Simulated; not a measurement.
## Molecular dynamics, with input and output: Al$_{2}$O$_{3}$ (part 1 of 4)

Al$_{2}$O$_{3}$ (disordered cell, 20 atoms in the cell), computed with DFT PBE, scalar-relativistic, plane waves, PAW, no spin polarisation.

It belongs to a series of runs on one base structure; here: Langevin dynamics at 300 K from the last frame before. Figures and captions count atoms from 1; the log counts them from 0 in places.

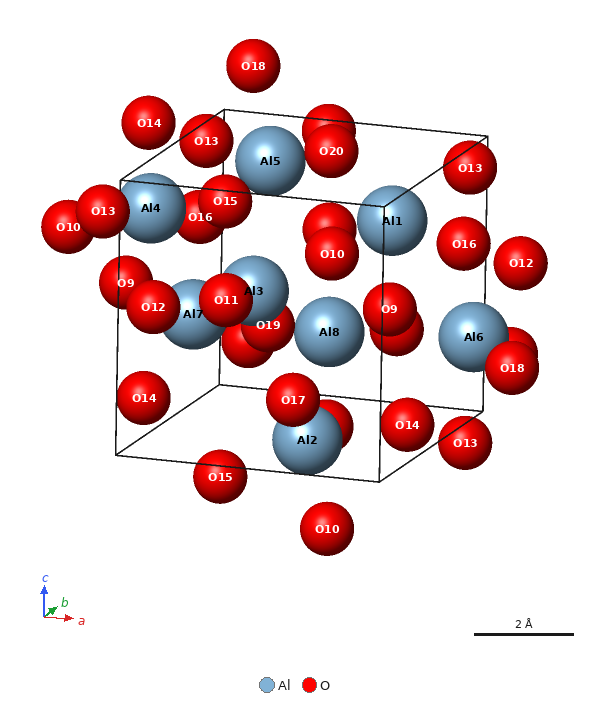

Fig. 1: The starting structure (spheres-only view of the cell of the calculation, seen slightly off an axis; bonded neighbours outside the cell are drawn too; atoms are numbered from 1 in the order of the input). An atom can appear more than once, as a periodic image.

Input
```yaml
crystal:
  lattice:
    - [5.710452, 0.013729, -0.002166]
    - [0.013729, 5.809004, 0.139075]
    - [-0.002166, 0.139075, 5.707601]
  atoms:
    - { symbol: Al, position: [0.7694457164, 0.6754104304, 0.7541798197] }
    - { symbol: Al, position: [0.6276517604, 0.2518584656, 0.0530062418] }
    - { symbol: Al, position: [0.4393422946, 0.1863906961, 0.5924047795] }
    - { symbol: Al, position: [0.032272673, 0.2189459875, 0.8444782698] }
    - { symbol: Al, position: [0.2635724121, 0.7810524565, 0.8946219171] }
    - { symbol: Al, position: [0.970017779, 0.9743143732, 0.2741595986] }
    - { symbol: Al, position: [0.1045117932, 0.465164362, 0.4029262613] }
    - { symbol: Al, position: [0.5274875659, 0.7048919924, 0.3187211818] }
    - { symbol: O, position: [0.7841206702, 0.6298403791, 0.4448485008] }
    - { symbol: O, position: [0.7106828866, 0.2446899417, 0.7392833718] }
    - { symbol: O, position: [0.4597617544, 0.8646064115, 0.6432123829] }
    - { symbol: O, position: [0.0776172041, 0.14249709, 0.5095780147] }
    - { symbol: O, position: [0.9615153862, 0.9313632276, 0.8998508453] }
    - { symbol: O, position: [0.9811620025, 0.3124220154, 0.1263767421] }
    - { symbol: O, position: [0.3377936259, 0.154428817, 0.9156276168] }
    - { symbol: O, position: [0.106825689, 0.5068801406, 0.7465950216] }
    - { symbol: O, position: [0.6546600733, 0.0348121075, 0.2564756782] }
    - { symbol: O, position: [0.1999996845, 0.7611682674, 0.2391451691] }
    - { symbol: O, position: [0.4003125956, 0.4313001973, 0.401032469] }
    - { symbol: O, position: [0.5633019199, 0.601028282, 0.0058297252] }
  symmetry: { detect: false }
basis:
  ecutwfc: 420
  xc_grid: 1
kpoints:
  mp_grid: { grid: [1, 1, 1], shift: [0.0, 0.0, 0.0] }
hamiltonian:
  xc: pbe
scf:
  occupations: { method: fermi_dirac, width: 0.05 }
  lower_state_search: "off"
  convergence: { dr2_threshold: 1.0e-05 }
output:
  forces: true
  stress: true
md:
  timestep: 2.0
  n_steps: 88
  ensemble: nvt_langevin
  friction: 0.015
  temperature: 300.0
  initial_velocities: maxwell_boltzmann
  seed: 64045
```

Machine: 2 threads of AMD EPYC (Zen 3), 189 GiB of memory available, shared host.

Launch command:
```bash
dft run input.yaml --threads 2 --pin off --max-ram 5120MiB --backend cpu --events-out ev --progress --plain --runs-dir out
```

What the program printed
```
Warning: scf.convergence.dr2_threshold = 1e-5 eV is looser than this run's default, which is 1e-7 eV or tighter. The error in the forces grows as the threshold's square root, so leave the key out unless less accurate forces are enough
Warning: output.stress: scf.convergence.dr2_threshold = 1e-5 eV is looser than the 2e-9 eV advised for a printed stress (1e-10 eV for each atom of the cell: 20). What an SCF threshold leaves in a stress goes as its square root, and in the free energy as the threshold itself, and one threshold admits the most on a small cell: of the crystals measured, under no hybrid functional and no lock of the moments, on runs that ended without the residual-converged pass, on stresses that held no estimate of that error, the worst erred by over 100 MPa in a component at 1e-7 eV an atom and by under 5 at 1e-10. Set scf.convergence.dr2_threshold to 2e-9 eV or tighter. The threshold is an SCF's pass mark: one that does not reach it within its budget of iterations ends unconverged, or closes short of it on a stop that the run arms, and scf.convergence.dr2_threshold's page says what that costs each kind of run
Engine: dft, x86_64-unknown-linux-gnu
Pseudopotentials: kind: paw
Pseudopotential: Al, paw, valence charge 3, recommended cutoff 420 eV (normal), Al.paw
Pseudopotential: O, paw, valence charge 6, recommended cutoff 420 eV (normal), O.paw
Functional definition: PBE
  parameter kappa = 0.804
  parameter beta = 0.06672455060314922
  exchange = pbe_x(kappa = kappa, mu = beta*pi^2/3)
  correlation = pbe_c(beta = beta)
Crystal: 20 atoms, lattice volume = 189.221 Å³
Basis set: ecut = 420 eV, 3721 PW (Γ)
Bands: 68, of which v1, the nominal top of the filled ones, is band 48 counted from 1 (47 counted from 0)
Symmetry: 1 space group operations
k-points: 1
Non-local potential: Al, projectors of the file, l = 0: 2, l = 1: 2, l = 2: 1
Non-local potential: O, projectors of the file, l = 0: 2, l = 1: 2, l = 2: 1
PAW form: soft (Blöchl's): semilocal exchange-correlation on the pseudo side does not see the compensation charge
PAW one-centre angular grid: Al, 110 points (default); XC on 64 Gauss nodes
PAW one-centre angular grid: O, 110 points (default); XC on 64 Gauss nodes
Initial density: superposition of atomic densities (neutral atoms: chi_scale 0, normalization atom), corrected by the library's trained network
Initial wavefunctions: pseudopotential atomic-orbital guess
Functional: x = pbe(κ = 0.804, μ = 0.2195149727645171), c = pbe(β = 0.06672455060314922)
SCF iter   1: F=—  HF=-11132.556951 eV  |F-HF|=—  |Δ(HF+E_count)|=         —  Δρ=4.47e-3  dr2=3.11e-2  ethr=1.77e-3  ⟨swp⟩=6.0  Hψ=310  notcnv=0  defer=10
preconditioner: auto → Resta (q_TF=auto, 2.437 Å⁻¹)  ε∞=3.8  [insulator: Δε(μ)=3.813 eV  Ē_g=15.945 eV  σ=0.050 eV  W_gap=1.00  n_scr=40 (ndim 8)  ℏωp=26.4 eV  f_vac=0.000  D(μ)=0.00/eV (n_scr^D=0)  ε∞_Penn≈3.8]
SCF iter   2: F=—  HF=-11132.551597 eV  |F-HF|=—  |Δ(HF+E_count)|=   5.35e-3  Δρ=1.95e-3  dr2=3.80e-3  ethr=3.24e-5  ⟨swp⟩=3.0  Hψ=131  notcnv=0  defer=15
SCF iter   3: F=—  HF=-11132.552391 eV  |F-HF|=—  |Δ(HF+E_count)|=   7.94e-4  Δρ=8.62e-4  dr2=1.06e-3  ethr=3.95e-6  ⟨swp⟩=2.0  Hψ=97  notcnv=0  defer=15
SCF iter   4: F=—  HF=-11132.552788 eV  |F-HF|=—  |Δ(HF+E_count)|=   3.97e-4  Δρ=2.00e-4  dr2=5.92e-5  ethr=1.11e-6  ⟨swp⟩=2.0  Hψ=88  notcnv=0  defer=15
SCF iter   5: F=—  HF=-11132.552800 eV  |F-HF|=—  |Δ(HF+E_count)|=   1.19e-5  Δρ=9.30e-5  dr2=1.28e-5  ethr=6.16e-8  ⟨swp⟩=2.0  Hψ=99  notcnv=0  defer=15
SCF iter   6: F=-11132.552804 eV  HF=-11132.552804 eV  |F-HF|=6.71e-7  |Δ(HF+E_count)|=   3.92e-6  Δρ=2.16e-5  dr2=8.05e-7  ethr=1.04e-8  ⟨swp⟩=4.0  Hψ=201  notcnv=0
SCF 1 converged in 6 iterations: F = -11132.552804 eV  dr2 = 8.05e-7
  greatest PAW one-centre occupation: 0.864 electrons in one spin orbital (limit 2), on the O atom at site 18 (counted from 0), in its partial waves of l = 0
md step     0: t =     0.00 fs  T =   285.0 K  F+E_penalty+E_count = -11132.55280422 eV  E_kin = 0.736782 eV  P_inst = 2.5015 GPa  (6 SCF iters)
Initial density: handed on by an earlier stage of this run
Initial wavefunctions: those handed on with the density
iter 1 solved again at ethr=1.92e-5 eV; its pass at ethr=3.10e-3 eV (dr2=1.84e-2 eV) is discarded
SCF iter   1: F=—  HF=-11132.743725 eV  |F-HF|=—  |Δ(HF+E_count)|=         —  Δρ=3.01e-3  dr2=1.87e-2  ethr=1.92e-5  ⟨swp⟩=4.0  Hψ=304  notcnv=0
preconditioner: auto → Resta (q_TF=auto, 2.437 Å⁻¹)  ε∞=3.8  [insulator: Δε(μ)=3.861 eV  Ē_g=15.928 eV  σ=0.050 eV  W_gap=1.00  n_scr=40 (ndim 8)  ℏωp=26.4 eV  f_vac=0.000  D(μ)=0.00/eV (n_scr^D=0)  ε∞_Penn≈3.8]
SCF iter   2: F=—  HF=-11132.738462 eV  |F-HF|=—  |Δ(HF+E_count)|=   5.26e-3  Δρ=1.36e-3  dr2=3.93e-3  ethr=1.92e-5  ⟨swp⟩=2.0  Hψ=104  notcnv=0
SCF iter   3: F=—  HF=-11132.737286 eV  |F-HF|=—  |Δ(HF+E_count)|=   1.18e-3  Δρ=6.02e-4  dr2=5.65e-4  ethr=4.09e-6  ⟨swp⟩=2.0  Hψ=103  notcnv=0
SCF iter   4: F=—  HF=-11132.737161 eV  |F-HF|=—  |Δ(HF+E_count)|=   1.25e-4  Δρ=1.47e-4  dr2=2.65e-5  ethr=5.89e-7  ⟨swp⟩=3.0  Hψ=116  notcnv=0
SCF iter   5: F=-11132.737158 eV  HF=-11132.737162 eV  |F-HF|=3.92e-6  |Δ(HF+E_count)|=   6.65e-7  Δρ=6.09e-5  dr2=5.12e-6  ethr=1.04e-8  ⟨swp⟩=4.0  Hψ=204  notcnv=0
SCF 2 converged in 5 iterations: F = -11132.737158 eV  dr2 = 5.12e-6
md step     1: t =     2.00 fs  T =   343.6 K  F+E_penalty+E_count = -11132.73715774 eV  E_kin = 0.888299 eV  P_inst = 2.2562 GPa  (5 SCF iters)
[... from here on the SCF iterations and repeated set-up lines of each step are left out, up to the last step ...]
SCF 3 converged in 5 iterations: F = -11133.126435 eV  dr2 = 6.33e-6
md step     2: t =     4.00 fs  T =   442.8 K  F+E_penalty+E_count = -11133.12643549 eV  E_kin = 1.144801 eV  P_inst = 1.6610 GPa  (5 SCF iters)
SCF 4 converged in 5 iterations: F = -11133.629678 eV  dr2 = 6.84e-6
md step     3: t =     6.00 fs  T =   626.0 K  F+E_penalty+E_count = -11133.62967839 eV  E_kin = 1.618260 eV  P_inst = 0.9500 GPa  (5 SCF iters)
SCF 5 converged in 5 iterations: F = -11134.159534 eV  dr2 = 7.11e-6
md step     4: t =     8.00 fs  T =   805.7 K  F+E_penalty+E_count = -11134.15953419 eV  E_kin = 2.082887 eV  P_inst = 0.1609 GPa  (5 SCF iters)
SCF 6 converged in 4 iterations: F = -11134.629835 eV  dr2 = 8.38e-7
md step     5: t =    10.00 fs  T =   992.0 K  F+E_penalty+E_count = -11134.62983549 eV  E_kin = 2.564600 eV  P_inst = -0.4885 GPa  (4 SCF iters)
SCF 7 converged in 4 iterations: F = -11134.957515 eV  dr2 = 7.64e-7
md step     6: t =    12.00 fs  T =  1072.6 K  F+E_penalty+E_count = -11134.95751476 eV  E_kin = 2.772795 eV  P_inst = -0.9967 GPa  (4 SCF iters)
SCF 8 converged in 4 iterations: F = -11135.111533 eV  dr2 = 1.04e-6
md step     7: t =    14.00 fs  T =  1079.2 K  F+E_penalty+E_count = -11135.11153305 eV  E_kin = 2.789955 eV  P_inst = -1.2484 GPa  (4 SCF iters)
SCF 9 converged in 4 iterations: F = -11135.125654 eV  dr2 = 1.74e-6
md step     8: t =    16.00 fs  T =   972.6 K  F+E_penalty+E_count = -11135.12565444 eV  E_kin = 2.514413 eV  P_inst = -1.3610 GPa  (4 SCF iters)
SCF 10 converged in 3 iterations: F = -11135.057146 eV  dr2 = 8.63e-6
md step     9: t =    18.00 fs  T =   939.3 K  F+E_penalty+E_count = -11135.05714644 eV  E_kin = 2.428180 eV  P_inst = -1.2012 GPa  (3 SCF iters)
SCF 11 converged in 5 iterations: F = -11134.958050 eV  dr2 = 9.29e-6
md step    10: t =    20.00 fs  T =   831.0 K  F+E_penalty+E_count = -11134.95804998 eV  E_kin = 2.148228 eV  P_inst = -1.1203 GPa  (5 SCF iters)
SCF 12 converged in 4 iterations: F = -11134.881561 eV  dr2 = 7.62e-7
md step    11: t =    22.00 fs  T =   794.9 K  F+E_penalty+E_count = -11134.88156068 eV  E_kin = 2.055024 eV  P_inst = -1.0453 GPa  (4 SCF iters)
SCF 13 converged in 4 iterations: F = -11134.833926 eV  dr2 = 8.66e-7
md step    12: t =    24.00 fs  T =   756.6 K  F+E_penalty+E_count = -11134.83392554 eV  E_kin = 1.956065 eV  P_inst = -1.1215 GPa  (4 SCF iters)
SCF 14 converged in 4 iterations: F = -11134.835848 eV  dr2 = 1.23e-6
md step    13: t =    26.00 fs  T =   703.2 K  F+E_penalty+E_count = -11134.83584826 eV  E_kin = 1.817940 eV  P_inst = -1.3591 GPa  (4 SCF iters)
SCF 15 converged in 4 iterations: F = -11134.888273 eV  dr2 = 7.81e-7
md step    14: t =    28.00 fs  T =   678.7 K  F+E_penalty+E_count = -11134.88827320 eV  E_kin = 1.754589 eV  P_inst = -1.6912 GPa  (4 SCF iters)
SCF 16 converged in 4 iterations: F = -11134.960632 eV  dr2 = 8.70e-7
md step    15: t =    30.00 fs  T =   678.1 K  F+E_penalty+E_count = -11134.96063241 eV  E_kin = 1.752977 eV  P_inst = -2.1424 GPa  (4 SCF iters)
SCF 17 converged in 3 iterations: F = -11135.030451 eV  dr2 = 8.96e-6
md step    16: t =    32.00 fs  T =   705.3 K  F+E_penalty+E_count = -11135.03045074 eV  E_kin = 1.823370 eV  P_inst = -2.6232 GPa  (3 SCF iters)
SCF 18 converged in 4 iterations: F = -11135.096692 eV  dr2 = 1.23e-6
md step    17: t =    34.00 fs  T =   675.2 K  F+E_penalty+E_count = -11135.09669176 eV  E_kin = 1.745541 eV  P_inst = -3.1431 GPa  (4 SCF iters)
SCF 19 converged in 3 iterations: F = -11135.142384 eV  dr2 = 7.29e-6
md step    18: t =    36.00 fs  T =   654.2 K  F+E_penalty+E_count = -11135.14238355 eV  E_kin = 1.691165 eV  P_inst = -3.5169 GPa  (3 SCF iters)
SCF 20 converged in 4 iterations: F = -11135.137392 eV  dr2 = 1.64e-6
md step    19: t =    38.00 fs  T =   627.2 K  F+E_penalty+E_count = -11135.13739206 eV  E_kin = 1.621366 eV  P_inst = -3.7217 GPa  (4 SCF iters)
SCF 21 converged in 5 iterations: F = -11135.080788 eV  dr2 = 4.61e-6
md step    20: t =    40.00 fs  T =   612.0 K  F+E_penalty+E_count = -11135.08078786 eV  E_kin = 1.582082 eV  P_inst = -3.7684 GPa  (5 SCF iters)
SCF 22 converged in 4 iterations: F = -11134.994810 eV  dr2 = 1.08e-6
md step    21: t =    42.00 fs  T =   551.5 K  F+E_penalty+E_count = -11134.99480986 eV  E_kin = 1.425683 eV  P_inst = -3.8204 GPa  (4 SCF iters)
SCF 23 converged in 4 iterations: F = -11134.921738 eV  dr2 = 8.89e-7
md step    22: t =    44.00 fs  T =   514.3 K  F+E_penalty+E_count = -11134.92173768 eV  E_kin = 1.329525 eV  P_inst = -3.8742 GPa  (4 SCF iters)
SCF 24 converged in 4 iterations: F = -11134.883912 eV  dr2 = 6.93e-7
md step    23: t =    46.00 fs  T =   471.0 K  F+E_penalty+E_count = -11134.88391160 eV  E_kin = 1.217695 eV  P_inst = -4.0079 GPa  (4 SCF iters)
SCF 25 converged in 3 iterations: F = -11134.900945 eV  dr2 = 9.66e-6
md step    24: t =    48.00 fs  T =   445.0 K  F+E_penalty+E_count = -11134.90094522 eV  E_kin = 1.150350 eV  P_inst = -4.2170 GPa  (3 SCF iters)
SCF 26 converged in 4 iterations: F = -11134.982354 eV  dr2 = 8.73e-7
md step    25: t =    50.00 fs  T =   516.7 K  F+E_penalty+E_count = -11134.98235382 eV  E_kin = 1.335846 eV  P_inst = -4.4003 GPa  (4 SCF iters)
SCF 27 converged in 4 iterations: F = -11135.102655 eV  dr2 = 1.30e-6
md step    26: t =    52.00 fs  T =   571.9 K  F+E_penalty+E_count = -11135.10265487 eV  E_kin = 1.478487 eV  P_inst = -4.6568 GPa  (4 SCF iters)
SCF 28 converged in 3 iterations: F = -11135.233084 eV  dr2 = 9.77e-6
md step    27: t =    54.00 fs  T =   666.9 K  F+E_penalty+E_count = -11135.23308373 eV  E_kin = 1.724160 eV  P_inst = -4.8615 GPa  (3 SCF iters)
SCF 29 converged in 4 iterations: F = -11135.338059 eV  dr2 = 1.09e-6
md step    28: t =    56.00 fs  T =   641.3 K  F+E_penalty+E_count = -11135.33805896 eV  E_kin = 1.657893 eV  P_inst = -5.2274 GPa  (4 SCF iters)
SCF 30 converged in 4 iterations: F = -11135.386860 eV  dr2 = 8.81e-7
md step    29: t =    58.00 fs  T =   651.7 K  F+E_penalty+E_count = -11135.38686015 eV  E_kin = 1.684865 eV  P_inst = -5.4132 GPa  (4 SCF iters)
SCF 31 converged in 5 iterations: F = -11135.375436 eV  dr2 = 3.19e-6
md step    30: t =    60.00 fs  T =   649.4 K  F+E_penalty+E_count = -11135.37543559 eV  E_kin = 1.678844 eV  P_inst = -5.4307 GPa  (5 SCF iters)
SCF 32 converged in 4 iterations: F = -11135.332675 eV  dr2 = 6.73e-7
md step    31: t =    62.00 fs  T =   582.6 K  F+E_penalty+E_count = -11135.33267488 eV  E_kin = 1.506081 eV  P_inst = -5.4467 GPa  (4 SCF iters)
SCF 33 converged in 4 iterations: F = -11135.287578 eV  dr2 = 6.48e-7
md step    32: t =    64.00 fs  T =   574.5 K  F+E_penalty+E_count = -11135.28757788 eV  E_kin = 1.485218 eV  P_inst = -5.3573 GPa  (4 SCF iters)
SCF 34 converged in 4 iterations: F = -11135.270849 eV  dr2 = 1.49e-6
md step    33: t =    66.00 fs  T =   517.9 K  F+E_penalty+E_count = -11135.27084939 eV  E_kin = 1.338834 eV  P_inst = -5.3527 GPa  (4 SCF iters)
SCF 35 converged in 3 iterations: F = -11135.286023 eV  dr2 = 8.11e-6
md step    34: t =    68.00 fs  T =   488.5 K  F+E_penalty+E_count = -11135.28602298 eV  E_kin = 1.262931 eV  P_inst = -5.3201 GPa  (3 SCF iters)
SCF 36 converged in 4 iterations: F = -11135.326127 eV  dr2 = 9.40e-7
md step    35: t =    70.00 fs  T =   456.4 K  F+E_penalty+E_count = -11135.32612720 eV  E_kin = 1.179883 eV  P_inst = -5.3250 GPa  (4 SCF iters)
SCF 37 converged in 4 iterations: F = -11135.377489 eV  dr2 = 7.69e-7
md step    36: t =    72.00 fs  T =   432.4 K  F+E_penalty+E_count = -11135.37748921 eV  E_kin = 1.117775 eV  P_inst = -5.3333 GPa  (4 SCF iters)
SCF 38 converged in 3 iterations: F = -11135.410175 eV  dr2 = 8.26e-6
md step    37: t =    74.00 fs  T =   453.0 K  F+E_penalty+E_count = -11135.41017479 eV  E_kin = 1.171152 eV  P_inst = -5.2367 GPa  (3 SCF iters)
SCF 39 converged in 3 iterations: F = -11135.411911 eV  dr2 = 9.91e-6
md step    38: t =    76.00 fs  T =   462.2 K  F+E_penalty+E_count = -11135.41191139 eV  E_kin = 1.194773 eV  P_inst = -5.1078 GPa  (3 SCF iters)
SCF 40 converged in 4 iterations: F = -11135.382258 eV  dr2 = 1.15e-6
md step    39: t =    78.00 fs  T =   441.2 K  F+E_penalty+E_count = -11135.38225751 eV  E_kin = 1.140556 eV  P_inst = -4.9833 GPa  (4 SCF iters)
SCF 41 converged in 5 iterations: F = -11135.336543 eV  dr2 = 2.05e-6
md step    40: t =    80.00 fs  T =   377.9 K  F+E_penalty+E_count = -11135.33654329 eV  E_kin = 0.976976 eV  P_inst = -4.9139 GPa  (5 SCF iters)
SCF 42 converged in 4 iterations: F = -11135.298150 eV  dr2 = 4.71e-7
md step    41: t =    82.00 fs  T =   367.5 K  F+E_penalty+E_count = -11135.29814965 eV  E_kin = 0.949957 eV  P_inst = -4.7836 GPa  (4 SCF iters)
SCF 43 converged in 3 iterations: F = -11135.278450 eV  dr2 = 7.06e-6
md step    42: t =    84.00 fs  T =   355.8 K  F+E_penalty+E_count = -11135.27845048 eV  E_kin = 0.919821 eV  P_inst = -4.6619 GPa  (3 SCF iters)
SCF 44 converged in 4 iterations: F = -11135.288351 eV  dr2 = 5.59e-7
```

Time and hardware: the PBE dynamics run behind this (20 atoms in its input) took 4 min of wall time on 2 threads of AMD EPYC (Zen 3). The machine was shared, and the program was a development build.
